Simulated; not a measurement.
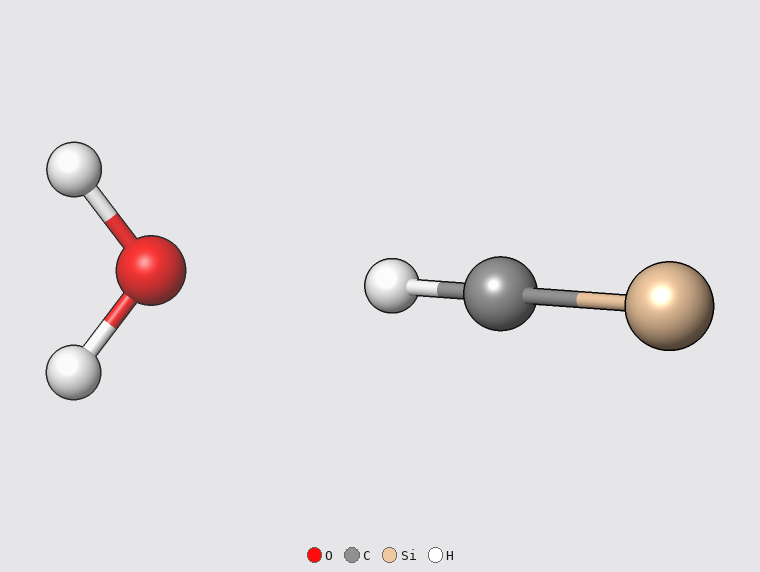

A ball-and-stick model of a molecule. Every bond is drawn as one stick, whatever its order.

State: neutral, doublet. The geometry was computed by an optimisation with PBE0-D4/def2-TZVP. No frequency run is at hand to confirm it as a minimum.

Description:

It has 6 atoms: 1 carbon, 3 hydrogen, 1 oxygen and 1 silicon (CH₃OSi). Judged by distances it falls into 2 fragments: H2O, CHSi. It is an open-shell species. Coordination: 1 O bent; 1 C linear.

Time and hardware: the PBE0-D4/def2-TZVP run behind this (6 atoms in its input) needed 91 s of wall time on 2 threads of Intel Xeon 6975P-C. The host was shared with other jobs. The program was a development build.
